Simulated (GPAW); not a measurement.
# Eigenchannels: one Cu atom in a Ga chain

The transmission of one Cu atom in a Ga chain is taken apart here into eigenchannels, independent ways through the junction (LDA in GPAW, DZP basis). They are numbered by size at each energy, so that one number can stand for different waves at different energies. The atoms stand where they were built, without relaxation. Both spins are treated alike.

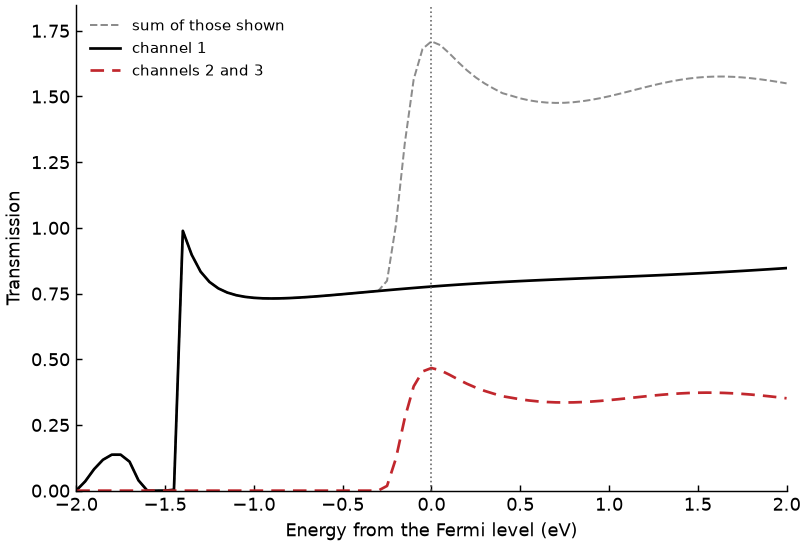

At the Fermi level channel 1, channel 2 and channel 3 pass 0.78, 0.47 and 0.47 of an electron wave for each spin. In this window channel 2 passes more than a tenth only from −0.20 eV on. The leads are straight, evenly spaced chains, which a free chain of such atoms needn't be.

Unless a measurement is named, the values are calculated.

Cost of the run (GPAW, transmission, LDA, LCAO, Ga10Cu, 11 atoms, k-mesh 1×1×3, basis dzp, transverse mesh 1×1): 58 s of wall time on 1 thread of Intel Xeon Platinum 8259CL at 2.50GHz (Skylake/Cascade Lake), shared host.
